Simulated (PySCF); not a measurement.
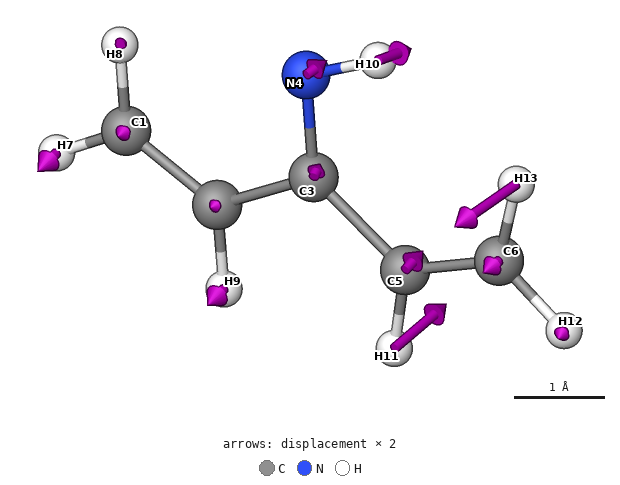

This is a relaxation of C$_{5}$H$_{7}$N. The starting structure is drawn; purple arrows show the displacements, 2 times their true length. The two geometries are superimposed by the best rigid fit.

A ball-and-stick model, seen at a tilt.

The start comes from GFN2-xTB. Its atoms were then displaced at random by about 0.01 Å.

Method: PBE0-D3(BJ)/def2-SVP geometry optimisation, gas phase (PySCF 2.14.0, density-fitted response routines). 

> What happened in the run?

Over 14 geometry steps the energy falls by 0.142 eV. The atom that moves furthest after the best rigid fit is an H atom (0.53 Å). By element the largest moves are H 0.53 Å, C 0.19 Å, N 0.17 Å. Near-neighbour distances that change, for instance: C–H 1.060 → 1.092 Å, H–N 1.051 → 1.024 Å, C–C 1.465 → 1.486 Å, C–H 1.083 → 1.095 Å. Bond angles that change, for instance: N–C–C 129.0° → 125.0°, C–C–N 115.7° → 119.6°, C–C–H 124.2° → 121.7°. Among other motions, groups turn about C–C by about 25°.

The PBE0-D3(BJ)/def2-SVP geometry optimisation behind this (13 atoms in its input) took 38 s (wall time) on one thread of AMD EPYC 9R45, with a peak memory of 0.5 GiB. The host was shared with other jobs.
